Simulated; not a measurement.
# SbAsF2: from a guess to a relaxed structure

Where does this trial cell of SbAsF2 go when cell and atoms are let free?

Computed with an electronic-structure code (DFT PBE, scalar-relativistic, plane waves, PAW, unless a step's input says otherwise).

### Step 1. The system as given

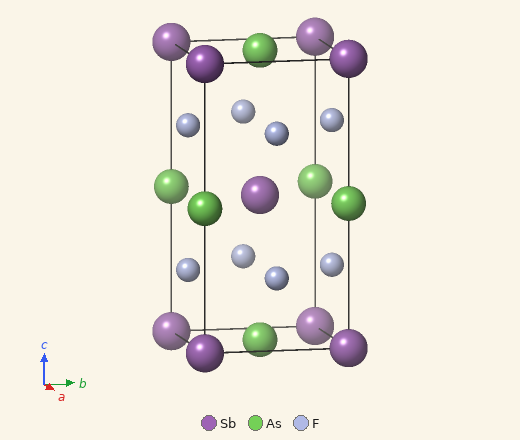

Start, viewed slightly off an axis; antimony purple, arsenic green, fluorine light blue. Atoms on the faces are drawn again on the opposite ones. The cell drawn here is the conventional one.

Coordinates:

```cif
data_structure
_symmetry_space_group_name_H-M 'P 1'
_symmetry_Int_Tables_number 1
_cell_length_a 5.4720
_cell_length_b 5.4720
_cell_length_c 5.4720
_cell_angle_alpha 131.531
_cell_angle_beta 131.531
_cell_angle_gamma 70.971
_cell_volume 89.92
loop_
_atom_site_label
_atom_site_type_symbol
_atom_site_fract_x
_atom_site_fract_y
_atom_site_fract_z
_atom_site_occupancy
Sb1 Sb 0.00000 0.00000 0.00000 1
As1 As 0.50000 0.50000 0.00000 1
F1 F 0.75000 0.25000 0.50000 1
F2 F 0.25000 0.75000 0.50000 1
```

Recipe of the guess: random cell by space group and Wyckoff sites (I4/mmm, No. 139). Its size is a rough estimate.

### Step 2. The guess as it stands, on a coarse mesh

input.yaml reads:

```yaml
crystal:
  lattice:
    - [-2.24612621, 2.24612621, 4.45565157]
    - [2.24612621, -2.24612621, 4.45565157]
    - [2.24612621, 2.24612621, -4.45565157]
  atoms:
    - { symbol: Sb, position: [0.0, 0.0, 0.0] }
    - { symbol: As, position: [0.5, 0.5, 0.0] }
    - { symbol: F, position: [0.75, 0.25, 0.5] }
    - { symbol: F, position: [0.25, 0.75, 0.5] }
basis:
  ecutwfc: 420
kpoints:
  mp_grid: { grid: [6, 6, 6] }
hamiltonian:
  xc: pbe
scf:
  occupations: { method: gaussian, width: 0.1 }
  lower_state_search: "off"
output:
  forces: true
  stress: true
  eigenvalues: true
```

On the command line:

```sh
dft run input.yaml --threads 1 --pin off --max-ram 2560MiB --backend cpu --events-out ev --progress --plain --runs-dir out
```

Log (excerpt; [...] marks lines left out):

```text
[...]
SCF converged after 6 iterations
Free energy (F): -12953.421440 eV
[...]
E sigma→0 (E₀):  -12953.414912 eV
Entropy (-TS):   -0.013056 eV (-3.264 meV/atom)
Fermi energy:    4.571489 eV
[...]
--- Forces (eV/Å), atoms counted from 1 ---
  atom   1  Sb    -0.00000000     0.00000000     0.00000000
  atom   2  As     0.00000000     0.00000000     0.00000000
  atom   3  F      0.00000000    -0.00000000     0.00000000
  atom   4  F      0.00000000    -0.00000000     0.00000000
[...]
--- Stress (GPa, compression-positive) ---
      -13.607961       0.000000       0.000000
        0.000000     -13.607961      -0.000000
       -0.000000      -0.000000     -11.884346
  P = ⅓ Tr σ = -13.0334 GPa (-130.334 kbar)
--- Band table (eV; the first three rows and the last of 30) ---
  k-point 0: bands = ["-31.7619", "-31.6928", "-31.6928", "-31.4926", "-31.4912", "-25.2019", "-25.1404", "-25.1404", "-24.9805", "-24.9780", "-16.1895", "-15.9958", "-6.2074", "-2.5080", "1.2360", "1.9938", "1.9938", "2.1691", "2.7423", "2.7423", "2.8131", "2.8131", "5.3502", "5.9802", [...]
[...]
```

It took 3.6 s on 1 thread of Arm Neoverse V2, shared host; peak memory 0.39 GiB.

From the probe: pressure -13.0 GPa, largest force 0.00 eV/Å, gap on this mesh none (metal). A cheap, loose relaxation comes first.

[end of part 1 of 3]
